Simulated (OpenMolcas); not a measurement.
Single-point calculation, with input and output: C$_{2}$H$_{3}$Si (part 2 of 2)

Continued. System: C$_{2}$H$_{3}$Si, multiplicity 2. Method: CASSCF/cc-pVDZ-DK (OpenMolcas 26.06). The geometry comes from this level: PBE0-D4/def2-TZVP. The settings are looser than a standard set-up, so the numbers are not reference values.

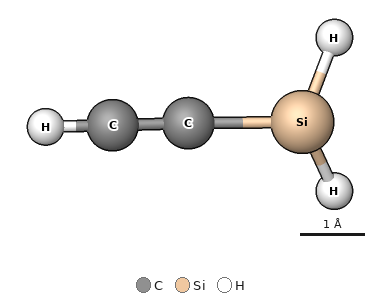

Fig. 1: The input geometry (ball-and-stick view, seen at a tilt).

**What the program printed, continued**
```
     1 C1     1s        -0.0001    0.9970   -0.0922    0.0008    0.0000   -0.0001   -0.0000   -0.0321   -0.0115   -0.0061
     2 C1     2s        -0.0004    0.0083   -0.0035    0.0026    0.0003   -0.0003   -0.0000    0.6302    0.3972    0.1214
     3 C1     *s         0.0042   -0.0035    0.0082   -0.0419    0.0219   -0.0042   -0.0000   -0.1183    0.0611    0.0528
     4 C1     2px        0.0000    0.0004    0.0008    0.0000   -0.0006   -0.0002    0.0000   -0.1187    0.1117    0.2828
     5 C1     *px       -0.0013   -0.0007   -0.0019    0.0124   -0.0059    0.0014   -0.0000    0.0377   -0.0783   -0.0999
     6 C1     2py       -0.0000   -0.0007   -0.0008   -0.0004    0.0006   -0.0004   -0.0001    0.1887   -0.1786   -0.4287
     7 C1     *py        0.0018    0.0011    0.0027   -0.0171    0.0087   -0.0011    0.0002   -0.0567    0.1166    0.1523
     8 C1     2pz        0.0000    0.0003    0.0003    0.0001   -0.0003    0.0001   -0.0004   -0.0767    0.0725    0.1753
     9 C1     *pz       -0.0007   -0.0005   -0.0011    0.0071   -0.0036    0.0005    0.0004    0.0232   -0.0478   -0.0623
    10 C1     *d2-      -0.0001   -0.0024   -0.0001    0.0006   -0.0005    0.0001   -0.0000   -0.0124   -0.0104   -0.0024
    11 C1     *d1-      -0.0000   -0.0015   -0.0001    0.0003   -0.0003    0.0000    0.0000   -0.0079   -0.0060   -0.0015
    12 C1     *d0       -0.0000   -0.0012   -0.0001    0.0003   -0.0002    0.0000   -0.0000   -0.0060   -0.0050   -0.0012
    13 C1     *d1+       0.0000    0.0010    0.0000   -0.0002    0.0002   -0.0000   -0.0000    0.0050    0.0043    0.0010
    14 C1     *d2+      -0.0000   -0.0010   -0.0001    0.0002   -0.0001   -0.0000   -0.0000   -0.0058   -0.0034   -0.0012
    15 C2     1s         0.0000    0.0892    0.9970   -0.0008    0.0005   -0.0001   -0.0000   -0.0287    0.0101    0.0088
    16 C2     2s         0.0002   -0.0035    0.0078   -0.0022   -0.0016    0.0008    0.0000    0.6263   -0.3549   -0.1516
    17 C2     *s        -0.0034    0.0020   -0.0106    0.0340   -0.0142    0.0013   -0.0000   -0.1624   -0.1037    0.0060
    18 C2     2px        0.0000   -0.0010    0.0008    0.0000    0.0006   -0.0004    0.0000    0.1381    0.1358   -0.1799
    19 C2     *px       -0.0015    0.0001   -0.0019    0.0164   -0.0105    0.0024    0.0000   -0.0733   -0.0732    0.0449
    20 C2     2py       -0.0000    0.0014   -0.0006    0.0001   -0.0012    0.0003   -0.0001   -0.1842   -0.2196    0.2564
    21 C2     *py        0.0025   -0.0002    0.0026   -0.0270    0.0161   -0.0041   -0.0000    0.1071    0.1130   -0.0665
    22 C2     2pz        0.0000   -0.0006    0.0003   -0.0000    0.0005   -0.0002   -0.0002    0.0768    0.0890   -0.1058
    23 C2     *pz       -0.0010    0.0001   -0.0011    0.0109   -0.0066    0.0017   -0.0001   -0.0440   -0.0461    0.0273
    24 C2     *d2-      -0.0001   -0.0001   -0.0011    0.0002    0.0008   -0.0003    0.0000   -0.0216    0.0119   -0.0007
    25 C2     *d1-      -0.0001   -0.0001   -0.0007    0.0002    0.0006   -0.0001   -0.0001   -0.0134    0.0082   -0.0008
    26 C2     *d0       -0.0000   -0.0001   -0.0006    0.0001    0.0004   -0.0001    0.0001   -0.0103    0.0061   -0.0006
    27 C2     *d1+       0.0000    0.0000    0.0005   -0.0000   -0.0003    0.0001    0.0001    0.0088   -0.0048    0.0003
    28 C2     *d2+      -0.0001   -0.0001   -0.0005    0.0004    0.0005   -0.0000    0.0000   -0.0095    0.0065   -0.0009
    29 SI3    1s         0.9999   -0.0000   -0.0001   -0.0009   -0.0002    0.0000    0.0000   -0.0004   -0.0014    0.0005
    30 SI3    2s         0.0008   -0.0002   -0.0007    1.0073    0.0002   -0.0006   -0.0000   -0.0075    0.0029   -0.0060
    31 SI3    3s        -0.0035   -0.0006   -0.0019    0.0251   -0.0047    0.0007    0.0000    0.0995   -0.5517    0.4633
    32 SI3    *s         0.0023    0.0003    0.0024   -0.0134   -0.0059    0.0033    0.0000   -0.0663    0.1562   -0.1072
    33 SI3    2px       -0.0000   -0.0001   -0.0001    0.0015   -0.1085    0.9907   -0.0847   -0.0040   -0.0008    0.0052
    34 SI3    3px       -0.0002   -0.0003   -0.0009    0.0030   -0.0030    0.0021   -0.0001    0.0289   -0.0196   -0.0811
    35 SI3    *px       -0.0001    0.0002    0.0006    0.0017    0.0012   -0.0020    0.0002   -0.0171    0.0194    0.0253
    36 SI3    2py        0.0001    0.0001    0.0002   -0.0029    0.9363    0.1301    0.3287    0.0084   -0.0081    0.0017
    37 SI3    3py        0.0007    0.0006    0.0016   -0.0092    0.0064   -0.0015    0.0002   -0.0533    0.1818   -0.0550
    38 SI3    *py       -0.0002   -0.0004   -0.0014    0.0021   -0.0014   -0.0002   -0.0006    0.0375   -0.0843    0.0228
    39 SI3    2pz       -0.0000   -0.0000   -0.0001    0.0011   -0.3370    0.0438    0.9406   -0.0033    0.0028   -0.0001
    40 SI3    3pz       -0.0003   -0.0002   -0.0006    0.0035   -0.0025    0.0007    0.0007    0.0212   -0.0653    0.0119
    41 SI3    *pz        0.0001    0.0002    0.0006   -0.0006    0.0006   -0.0001   -0.0017   -0.0147    0.0312   -0.0057
    42 SI3    *d2-       0.0001    0.0000    0.0003   -0.0013    0.0012   -0.0006    0.0000   -0.0098    0.0279   -0.0119
    43 SI3    *d1-       0.0000    0.0001    0.0005   -0.0007    0.0009   -0.0003   -0.0001   -0.0081    0.0146    0.0032
    44 SI3    *d0        0.0000    0.0000    0.0004   -0.0004    0.0005   -0.0003    0.0001   -0.0071    0.0077    0.0076
    45 SI3    *d1+      -0.0000   -0.0000   -0.0002    0.0005   -0.0004    0.0002    0.0000    0.0044   -0.0101    0.0027
    46 SI3    *d2+       0.0000    0.0001    0.0004   -0.0008    0.0010   -0.0002    0.0000   -0.0053    0.0152   -0.0018
    47 H4     1s         0.0001   -0.0049   -0.0004   -0.0004   -0.0002    0.0001    0.0000    0.1647    0.4148    0.5465
    48 H4     *s         0.0006    0.0036    0.0007   -0.0055    0.0030   -0.0004    0.0000   -0.0733   -0.1275   -0.1720
    49 H4     *px        0.0000    0.0009    0.0001   -0.0004    0.0002   -0.0001    0.0000   -0.0092   -0.0112   -0.0127
    50 H4     *py       -0.0000   -0.0014   -0.0001    0.0005   -0.0003    0.0000   -0.0000    0.0145    0.0165    0.0193
    51 H4     *pz        0.0000    0.0006    0.0000   -0.0002    0.0001   -0.0000   -0.0001   -0.0059   -0.0068   -0.0079
    52 H5     1s         0.0002   -0.0000   -0.0004   -0.0023    0.0000   -0.0007   -0.0011    0.0217   -0.1893    0.2229
    53 H5     *s        -0.0002    0.0000   -0.0001    0.0044    0.0012   -0.0008   -0.0006   -0.0034    0.0586   -0.0647
    54 H5     *px        0.0001   -0.0000   -0.0001   -0.0003    0.0000   -0.0002   -0.0003    0.0016   -0.0060    0.0051
    55 H5     *py        0.0000    0.0000    0.0000   -0.0002   -0.0000   -0.0001   -0.0002   -0.0005   -0.0007    0.0020
    56 H5     *pz        0.0001   -0.0000   -0.0001   -0.0005    0.0001   -0.0003   -0.0006    0.0023   -0.0113    0.0110
    57 H6     1s         0.0002   -0.0000   -0.0004   -0.0023    0.0000   -0.0007    0.0011    0.0217   -0.1893    0.2229
    58 H6     *s        -0.0002    0.0000   -0.0001    0.0044    0.0012   -0.0008    0.0006   -0.0034    0.0586   -0.0647
    59 H6     *px        0.0001   -0.0000   -0.0001   -0.0004    0.0000   -0.0003    0.0004    0.0019   -0.0078    0.0069
    60 H6     *py       -0.0000    0.0000    0.0001    0.0001   -0.0001    0.0001   -0.0002   -0.0017    0.0061   -0.0049
    61 H6     *pz       -0.0001    0.0000    0.0000    0.0004   -0.0001    0.0003   -0.0005   -0.0012    0.0081   -0.0089

      Orbital                11        12        13        14        15        16        17
      Energy            -0.5444   -0.4928   -0.3962   -0.4036   -0.1310    0.3045    0.2884
      Occ. No.           2.0000    2.0000    1.9367    1.9376    1.0007    0.0617    0.0633

     1 C1     1s         0.0020    0.0000    0.0000   -0.0010    0.0013   -0.0008   -0.0000
     2 C1     2s        -0.1458   -0.0000    0.0000   -0.0109    0.0328   -0.0004   -0.0000
     3 C1     *s        -0.0471   -0.0000   -0.0000    0.0101   -0.0459    0.0069   -0.0000
     4 C1     2px        0.1353    0.0015   -0.0523   -0.5095   -0.1820   -0.8197    0.0827
     5 C1     *px       -0.0162    0.0009    0.0033    0.0317    0.0068    0.1148   -0.0114
     6 C1     2py       -0.2003   -0.0057    0.2026   -0.3165   -0.0828   -0.4973   -0.3205
     7 C1     *py        0.0180   -0.0035   -0.0129    0.0262   -0.0302    0.0742    0.0440
     8 C1     2pz        0.0822   -0.0164    0.5796    0.0647    0.0125    0.0999   -0.9172
     9 C1     *pz       -0.0077   -0.0100   -0.0370   -0.0063    0.0112   -0.0156    0.1260
    10 C1     *d2-       0.0030   -0.0005   -0.0072   -0.0109    0.0013    0.0040   -0.0032
    11 C1     *d1-       0.0008    0.0012    0.0187    0.0076    0.0007   -0.0036    0.0072
    12 C1     *d0        0.0012   -0.0011   -0.0156   -0.0018    0.0005    0.0011   -0.0062
    13 C1     *d1+      -0.0013   -0.0011   -0.0141    0.0062   -0.0005   -0.0026   -0.0065
    14 C1     *d2+      -0.0009   -0.0004   -0.0063    0.0255    0.0005   -0.0122   -0.0023
    15 C2     1s        -0.0071   -0.0000   -0.0000   -0.0001    0.0041   -0.0073   -0.0000
    16 C2     2s         0.2492    0.0000   -0.0000    0.0428   -0.0766   -0.0400   -0.0000
    17 C2     *s         0.1249    0.0000    0.0000    0.0001   -0.0316    0.0177    0.0000
    18 C2     2px       -0.2349   -0.0023   -0.0525   -0.5298    0.0084    0.7997   -0.0787
    19 C2     *px        0.0830    0.0013    0.0033    0.0279   -0.0127   -0.0757    0.0082
    20 C2     2py        0.3923    0.0088    0.2034   -0.3031   -0.0969    0.4887    0.3048
    21 C2     *py       -0.1415   -0.0049   -0.0129    0.0285   -0.0503   -0.0361   -0.0316
    22 C2     2pz       -0.1583    0.0250    0.5820    0.0582    0.0346   -0.0987    0.8721
    23 C2     *pz        0.0569   -0.0141   -0.0370   -0.0075    0.0164    0.0058   -0.0905
    24 C2     *d2-      -0.0032   -0.0020    0.0050    0.0042    0.0092    0.0081   -0.0080
    25 C2     *d1-      -0.0041    0.0061   -0.0113   -0.0047   -0.0065   -0.0076    0.0195
    26 C2     *d0       -0.0022   -0.0049    0.0097    0.0011    0.0001    0.0032   -0.0165
    27 C2     *d1+       0.0011   -0.0036    0.0103   -0.0029   -0.0048   -0.0056   -0.0162
    28 C2     *d2+      -0.0056   -0.0021    0.0036   -0.0151   -0.0192   -0.0272   -0.0064
    29 SI3    1s         0.0007    0.0000   -0.0000   -0.0001   -0.0018   -0.0003    0.0000
    30 SI3    2s         0.0078    0.0000    0.0000   -0.0008   -0.0108   -0.0037    0.0000
    31 SI3    3s        -0.1627   -0.0000    0.0000   -0.0543    0.3656   -0.0686    0.0000
    32 SI3    *s         0.0130   -0.0000    0.0000    0.0054    0.2764   -0.0523    0.0000
    33 SI3    2px       -0.0140    0.0017    0.0003    0.0041    0.0020   -0.0079    0.0004
    34 SI3    3px        0.4372   -0.0552   -0.0025   -0.1125    0.6667   -0.1070   -0.0005
    35 SI3    *px       -0.1703    0.0210    0.0004    0.0364   -0.0761   -0.0331    0.0041
    36 SI3    2py        0.0108   -0.0068   -0.0012    0.0032   -0.0010   -0.0036   -0.0014
    37 SI3    3py       -0.3974    0.2141    0.0098   -0.0762    0.5910   -0.1342    0.0020
    38 SI3    *py        0.1631   -0.0816   -0.0014    0.0241   -0.0644   -0.0018   -0.0160
    39 SI3    2pz       -0.0050   -0.0193   -0.0033   -0.0007    0.0006    0.0006   -0.0041
    40 SI3    3pz        0.1783    0.6127    0.0281    0.0165   -0.1464    0.0373    0.0057
    41 SI3    *pz       -0.0724   -0.2335   -0.0040   -0.0051    0.0156   -0.0024   -0.0458
    42 SI3    *d2-      -0.0372   -0.0298    0.0123    0.0192    0.0748   -0.0445    0.0133
    43 SI3    *d1-      -0.0594    0.0116   -0.0284   -0.0083   -0.0204    0.0131   -0.0238
    44 SI3    *d0       -0.0546   -0.0225    0.0243    0.0023   -0.0423    0.0136    0.0219
    45 SI3    *d1+       0.0197   -0.0801    0.0253   -0.0097   -0.0189    0.0152    0.0296
    46 SI3    *d2+      -0.0432    0.0017    0.0092   -0.0308    0.0010    0.0222    0.0071
    47 H4     1s         0.1503    0.0000   -0.0000    0.0012   -0.0111    0.0018    0.0000
    48 H4     *s        -0.0497   -0.0000   -0.0000    0.0023   -0.0096    0.0028   -0.0000
    49 H4     *px       -0.0022   -0.0000   -0.0015   -0.0147   -0.0046   -0.0088    0.0009
    50 H4     *py        0.0040    0.0000    0.0057   -0.0089   -0.0019   -0.0057   -0.0036
    51 H4     *pz       -0.0016    0.0000    0.0164    0.0018    0.0003    0.0012   -0.0104
    52 H5     1s        -0.3537   -0.5339    0.0470   -0.0065   -0.1523    0.0538    0.0638
    53 H5     *s         0.0691    0.0743    0.0175   -0.0046   -0.0572    0.0037   -0.0147
    54 H5     *px       -0.0036   -0.0102    0.0010   -0.0016    0.0060    0.0003    0.0019
    55 H5     *py       -0.0053   -0.0022   -0.0017    0.0001    0.0059   -0.0026   -0.0027
    56 H5     *pz       -0.0117   -0.0140    0.0011   -0.0000   -0.0044    0.0018    0.0023
    57 H6     1s        -0.3537    0.5339   -0.0469   -0.0065   -0.1523    0.0538   -0.0638
    58 H6     *s         0.0691   -0.0743   -0.0175   -0.0046   -0.0572    0.0037    0.0147
    59 H6     *px       -0.0057    0.0124   -0.0011   -0.0016    0.0055    0.0004   -0.0021
    60 H6     *py        0.0029   -0.0064    0.0020    0.0000    0.0077   -0.0032    0.0034
    61 H6     *pz        0.0117   -0.0104   -0.0004   -0.0003    0.0007    0.0003   -0.0002
--

      Von Neumann Entropy (Root   1) =  0.90158

      Mulliken population analysis for root number:  1
      -----------------------------------------------

++    Molecular charges:
      ------------------

      Mulliken charges per centre and basis function type
      ---------------------------------------------------

                C1      C2      SI3     H4      H5      H6
      1s       2.0026  2.0022  1.9997  1.2617  1.3139  1.3139
      2s       1.4324  1.4715  2.0147  0.0000  0.0000  0.0000
      2px      1.0825  1.0988  2.0005  0.0000  0.0000  0.0000
      2pz      1.0448  1.0641  2.0002  0.0000  0.0000  0.0000
      2py      1.1651  1.1708  2.0016  0.0000  0.0000  0.0000
      3s       0.0000  0.0000  1.4628  0.0000  0.0000  0.0000
      3px      0.0000  0.0000  1.0009  0.0000  0.0000  0.0000
      3pz      0.0000  0.0000  1.1121  0.0000  0.0000  0.0000
      3py      0.0000  0.0000  0.9588  0.0000  0.0000  0.0000
      *s      -0.1296 -0.1201 -0.2701 -0.3513 -0.2295 -0.2295
      *px     -0.1562 -0.1535 -0.2408  0.0113  0.0035  0.0051
      *pz     -0.0988 -0.1082 -0.3840  0.0083  0.0089  0.0060
      *py     -0.2875 -0.3223 -0.2591  0.0171  0.0012  0.0024
      *d2+     0.0119  0.0111  0.0292  0.0000  0.0000  0.0000
      *d1+     0.0046  0.0043  0.0694  0.0000  0.0000  0.0000
      *d0      0.0051  0.0045  0.0401  0.0000  0.0000  0.0000
      *d1-     0.0084  0.0077  0.0425  0.0000  0.0000  0.0000
      *d2-     0.0078  0.0090  0.0454  0.0000  0.0000  0.0000
      Total    6.0931  6.1399 13.6240  0.9471  1.0979  1.0979

      N-E     -0.0931 -0.1399  0.3760  0.0529 -0.0979 -0.0979

      Total electronic charge=   29.000000

      Total            charge=   -0.000000
--

      Expectation values of various properties for root number:  1
      -----------------------------------------------------------

++    Molecular properties:
      ---------------------

      Charge (e):
                      =   -0.0000
      Dipole Moment (debye):
      Origin of the operator (angstrom)=    0.0618    0.2252   -0.0852
                   X=  4.1562E-01               Y= -4.2048E-01               Z=  1.8448E-01           Total=  6.1933E-01
      Quadrupole Moment (debye*angstrom):
      Origin of the operator (angstrom)=    0.0618    0.2252   -0.0852
                  XX= -2.5700E+01              XY= -2.7257E+00              XZ=  1.1067E+00              YY= -2.3186E+01
                  YZ= -1.7218E+00              ZZ= -2.6708E+01
      In traceless form (debye*angstrom)
                  XX= -7.5322E-01              XY= -4.0885E+00              XZ=  1.6600E+00              YY=  3.0181E+00
                  YZ= -2.5827E+00              ZZ= -2.2649E+00
--

      Mulliken spin population analysis for root number:  1
      ---------------------------------------------------

++    Molecular charges:
      ------------------

      Mulliken spin population per centre and basis function type
      ---------------------------------------------------

                C1      C2      SI3     H4      H5      H6
      1s      -0.0000 -0.0000 -0.0000  0.0001  0.0146  0.0146
      2s       0.0002  0.0031  0.0000  0.0000  0.0000  0.0000
      2px      0.0595 -0.0302  0.0000  0.0000  0.0000  0.0000
      2pz      0.0052 -0.0044 -0.0000  0.0000  0.0000  0.0000
      2py      0.0196 -0.0117 -0.0000  0.0000  0.0000  0.0000
      3s       0.0000  0.0000  0.1145  0.0000  0.0000  0.0000
      3px      0.0000  0.0000  0.4345  0.0000  0.0000  0.0000
      3pz      0.0000  0.0000  0.0211  0.0000  0.0000  0.0000
      3py      0.0000  0.0000  0.3436  0.0000  0.0000  0.0000
      *s       0.0002  0.0005  0.0755  0.0000  0.0018  0.0018
      *px     -0.0038  0.0008 -0.0443  0.0004  0.0006  0.0005
      *pz     -0.0003 -0.0002 -0.0020  0.0000  0.0001 -0.0000
      *py      0.0012 -0.0052 -0.0331  0.0001  0.0005  0.0007
      *d2+    -0.0003  0.0036 -0.0004  0.0000  0.0000  0.0000
      *d1+    -0.0000  0.0002  0.0007  0.0000  0.0000  0.0000
      *d0     -0.0000  0.0000  0.0033  0.0000  0.0000  0.0000
      *d1-    -0.0000  0.0005  0.0008  0.0000  0.0000  0.0000
      *d2-    -0.0001  0.0007  0.0108  0.0000  0.0000  0.0000
      Total    0.0813 -0.0422  0.9250  0.0007  0.0176  0.0176

      Total electronic spin=    1.000000
--

      Average orbitals are written to the RASORB file
      Natural orbitals for root   1 are written to the RASORB.1 file
      Spin density orbitals for root   1 are written to the SPDORB.1 file

--- Stop Module: rasscf /rc=_RC_ALL_IS_WELL_ ---
--- Module rasscf spent 2 seconds ---

.##################.
.# Happy landing! #.
.##################.

    Timing: Wall=4.26 User=3.58 System=0.58
```

The run was set up as follows.

**Input file**
```
&gateway
 coord
 6
 angstrom
 C        1.019700      -1.302300       0.535000
 C        0.376000      -0.354500       0.145700
 Si      -0.444500       1.136900      -0.449500
 H        1.575400      -2.144400       0.879400
 H       -1.137600       0.894600      -1.738800
 H       -1.346900       1.705600       0.581800
 basis = cc-pVDZ-DK
 group = NoSym
 ricd

&seward

&rasscf
 fileorb = $CurrDir/step1.UnaOrb
 spin = 2
 nactel = 5 0 0
 inactive = 12
 ras2 = 5
 orblisting = NoCore
```

Run as:
```bash
export MOLCAS_MEM=1860
pymolcas step2.inp > step2.log
```

**Key numbers**

```csv
quantity,value
outcome,converged
total energy,−366.259946 hartree
CASSCF energy,−366.259946 hartree
basis functions,61
hardware,"1 thread of AMD EPYC (Zen 3), 64 GiB of memory available, shared host"
wall time,4.8 s
peak memory,0.079 GiB
```

**Remarks**

These settings are looser than, or depart from, a standard set-up, so the numbers are not reference values for this system. Also noted for this run: basis set made for a relativistic Hamiltonian, run without one.
